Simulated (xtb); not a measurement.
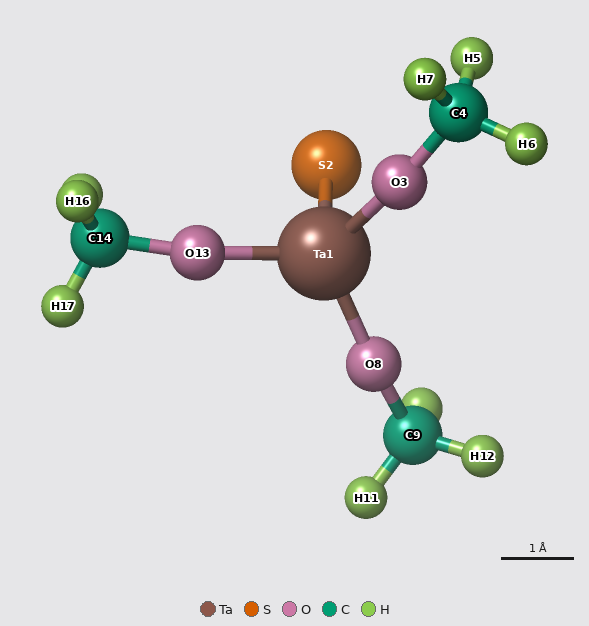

Fig. 1: The structure (ball-and-stick view, seen at a tilt; atoms are numbered from 1 in the order of the input). Sticks mark near contacts. Bond lengths as drawn: C–H 1.10 Å, C–O 1.39 Å, O–Ta 1.82 Å and S–Ta 2.26 Å.

# C$_{3}$H$_{9}$O$_{3}$STa: frequency calculation (part 1 of 2)

C$_{3}$H$_{9}$O$_{3}$STa (TaS(OMe)3), SMILES C[O][Ta](=[S])([O]C)[O]C, computed with GFN2-xTB (xtb 6.7.1).

The geometry was optimised with GFN2-xTB.

**Input file (geom.xyz)**
```
17
C3H9O3STa
Ta    -0.00191    -0.00193     0.05766
S     -0.02141    -0.00910     2.32232
O      1.65581    -0.67811    -0.25607
C      2.93565    -1.20018    -0.13488
H      3.18341    -1.30037     0.92978
H      3.66396    -0.53303    -0.61151
H      2.98911    -2.18706    -0.61016
O     -0.23763     1.77128    -0.26402
C     -0.42104     3.14187    -0.14924
H     -0.47168     3.40962     0.91406
H     -1.35486     3.44193    -0.63978
H      0.41593     3.67649    -0.61443
O     -1.41350    -1.09446    -0.28442
C     -2.50990    -1.93934    -0.18802
H     -2.73968    -2.11015     0.87163
H     -2.29078    -2.90112    -0.66722
H     -3.38150    -1.48633    -0.67570
```

**File xtb.inp**
```
$hess
   sccacc=30
$end
```

Run as:
```bash
xtb geom.xyz --gfn 2 --input xtb.inp --hess | tee run.log
```

**The program's output**
```
* xtb version 6.7.1
   ID    Z sym.   atoms
    1   73 Ta     1
    2   16 S      2
    3    8 O      3, 8, 13
    4    6 C      4, 9, 14
    5    1 H      5-7, 10-12, 15-17

           -------------------------------------------------
          |                Calculation Setup                |
           -------------------------------------------------

          program call               : xtb geom.xyz --gfn 2 --input xtb.inp --hess
          coordinate file            : geom.xyz
          omp threads                :                     1

           -------------------------------------------------
          |                 G F N 2 - x T B                 |
           -------------------------------------------------

      * Hamiltonian:
        H0-scaling (s, p, d)           1.850000    2.230000    2.230000
        zeta-weighting                 0.500000
      * Dispersion:
        s8                             2.700000
        a1                             0.520000
        a2                             5.000000
        s9                             5.000000
      * Repulsion:
        kExp                           1.500000    1.000000
        rExp                           1.000000
      * Coulomb:
        alpha                          2.000000
        third order                    shell-resolved
        anisotropic                    true
        a3                             3.000000
        a5                             4.000000
        cn-shift                       1.200000
        cn-exp                         4.000000
        max-rad                        5.000000

          ...................................................
          :                      SETUP                      :
          :.................................................:
          :  # basis functions                  53          :
          :  # atomic orbitals                  51          :
          :  # shells                           27          :
          :  # electrons                        50          :
          :  max. iterations                   250          :
          :  Hamiltonian                  GFN2-xTB          :
          :  restarted?                      false          :
          :  GBSA solvation                  false          :
          :  PC potential                    false          :
          :  electronic temp.          300.0000000     K    :
          :  accuracy                    1.0000000          :
          :  -> integral cutoff          0.2500000E+02      :
          :  -> integral neglect         0.1000000E-07      :
          :  -> SCF convergence          0.1000000E-05 Eh   :
          :  -> wf. convergence          0.1000000E-03 e    :
          :  Broyden damping             0.4000000          :
          :  net charge                          0          :
          :  unpaired electrons                  0          :
          ...................................................

 iter      E             dE          RMSdq      gap      omega  full diag
   1    -28.2634443 -0.282634E+02  0.124E+01    2.54       0.0  T
   2    -28.4321802 -0.168736E+00  0.683E+00    4.60       1.0  T
   3    -28.6683968 -0.236217E+00  0.811E+00    2.64       1.0  T
   4    -28.6341719  0.342249E-01  0.722E+00    2.48       1.0  T
   5    -28.6719228 -0.377509E-01  0.329E+00    3.33       1.0  T
   6    -28.6867115 -0.147887E-01  0.368E-01    2.90       1.0  T
   7    -28.6866600  0.515162E-04  0.654E-01    2.91       1.0  T
   8    -28.6868212 -0.161220E-03  0.830E-02    2.95       1.0  T
   9    -28.6868248 -0.357675E-05  0.712E-02    2.95       1.0  T
  10    -28.6868310 -0.621784E-05  0.104E-02    2.94       2.3  T
  11    -28.6868312 -0.234845E-06  0.820E-03    2.94       3.0  T
  12    -28.6868313 -0.731250E-07  0.449E-04    2.95      54.0  T
  13    -28.6868313 -0.372040E-09  0.232E-04    2.95     104.7  T

   *** convergence criteria satisfied after 13 iterations ***

         #    Occupation            Energy/Eh            Energy/eV
      -------------------------------------------------------------
         1        2.0000           -0.7301555             -19.8685
       ...           ...                  ...                  ...
        19        2.0000           -0.4380696             -11.9205
        20        2.0000           -0.4347617             -11.8305
        21        2.0000           -0.4347224             -11.8294
        22        2.0000           -0.4247576             -11.5582
        23        2.0000           -0.4013568             -10.9215
        24        2.0000           -0.3473452              -9.4517
        25        2.0000           -0.3473237              -9.4512 (HOMO)
        26                         -0.2390932              -6.5061 (LUMO)
        27                         -0.2389548              -6.5023
        28                         -0.2074004              -5.6437
        29                         -0.1622742              -4.4157
        30                         -0.1620676              -4.4101
       ...                                ...                  ...
        51                          0.9704642              26.4077
      -------------------------------------------------------------
                  HL-Gap            0.1082304 Eh            2.9451 eV
             Fermi-level           -0.2932085 Eh           -7.9786 eV

 SCC (total)                   0 d,  0 h,  0 min,  0.020 sec
 SCC setup                      ...        0 min,  0.000 sec (  0.719%)
 Dispersion                     ...        0 min,  0.000 sec (  0.538%)
 classical contributions        ...        0 min,  0.000 sec (  0.199%)
 integral evaluation            ...        0 min,  0.003 sec ( 15.394%)
 iterations                     ...        0 min,  0.010 sec ( 49.481%)
 molecular gradient             ...        0 min,  0.006 sec ( 32.917%)
 printout                       ...        0 min,  0.000 sec (  0.631%)

         :::::::::::::::::::::::::::::::::::::::::::::::::::::
         ::                     SUMMARY                     ::
         :::::::::::::::::::::::::::::::::::::::::::::::::::::
         :: total energy             -28.480176208652 Eh    ::
         :: gradient norm              0.000078054467 Eh/a0 ::
         :: HOMO-LUMO gap              2.945099290565 eV    ::
         ::.................................................::
         :: SCC energy               -28.686768506919 Eh    ::
         :: -> isotropic ES            0.098553488548 Eh    ::
         :: -> anisotropic ES         -0.004911941784 Eh    ::
         :: -> anisotropic XC          0.006100422263 Eh    ::
         :: -> dispersion             -0.011386723847 Eh    ::
         :: repulsion energy           0.206592298267 Eh    ::
         :: add. restraining           0.000000000000 Eh    ::
         :: total charge              -0.000000000000 e     ::
         :::::::::::::::::::::::::::::::::::::::::::::::::::::

           -------------------------------------------------
          |                Numerical Hessian                |
           -------------------------------------------------
step length          :   0.00500
SCC accuracy         :  30.00000
Hessian scale factor :   1.00000
frozen atoms in %    :   0.00000    0
RMS gradient         :   0.00008
estimated CPU  time      0.02 min

writing file <hessian>.

 projected vibrational frequencies (cm⁻¹)
eigval :       -0.00    -0.00    -0.00     0.00     0.00     0.00
eigval :       21.95    24.74    47.76    48.27    50.50    67.40
eigval :       68.78    69.52   119.28   137.00   137.54   206.57
eigval :      206.59   226.36   367.81   391.21   391.78   424.98
eigval :     1118.30  1118.37  1118.49  1129.54  1129.98  1130.38
eigval :     1137.89  1142.16  1142.19  1392.08  1393.36  1393.49
eigval :     1459.51  1460.26  1460.84  1462.40  1462.45  1463.11
eigval :     2895.79  2896.02  2896.46  2903.31  2904.21  2904.34
eigval :     2911.95  2912.24  2912.90
           -------------------------------------------------
          |                Property Printout                |
           -------------------------------------------------

    * Orbital Energies and Occupations

         #    Occupation            Energy/Eh            Energy/eV
      -------------------------------------------------------------
         1        2.0000           -0.7301565             -19.8686
       ...           ...                  ...                  ...
        13        2.0000           -0.5403841             -14.7046
        14        2.0000           -0.5403632             -14.7040
        15        2.0000           -0.5383255             -14.6486
        16        2.0000           -0.5383095             -14.6481
        17        2.0000           -0.4488557             -12.2140
        18        2.0000           -0.4488452             -12.2137
        19        2.0000           -0.4380698             -11.9205
        20        2.0000           -0.4347620             -11.8305
        21        2.0000           -0.4347227             -11.8294
        22        2.0000           -0.4247578             -11.5582
        23        2.0000           -0.4013572             -10.9215
        24        2.0000           -0.3473449              -9.4517
        25        2.0000           -0.3473233              -9.4511 (HOMO)
        26                         -0.2390943              -6.5061 (LUMO)
        27                         -0.2389559              -6.5023
        28                         -0.2074012              -5.6437
        29                         -0.1622755              -4.4157
        30                         -0.1620690              -4.4101
        31                         -0.0686580              -1.8683
        32                          0.0525078               1.4288
        33                          0.0525168               1.4291
        34                          0.0605755               1.6483
        35                          0.0751571               2.0451
        36                          0.0752002               2.0463
       ...                                ...                  ...
        51                          0.9704623              26.4076
      -------------------------------------------------------------
                  HL-Gap            0.1082290 Eh            2.9451 eV
             Fermi-level           -0.2932088 Eh           -7.9786 eV
```

The xtb run behind this (17 atoms in its input) took 1.3 s (wall time) on one thread of AMD EPYC 7R43 (Zen 3). The host was shared with other jobs, which can slow a run.
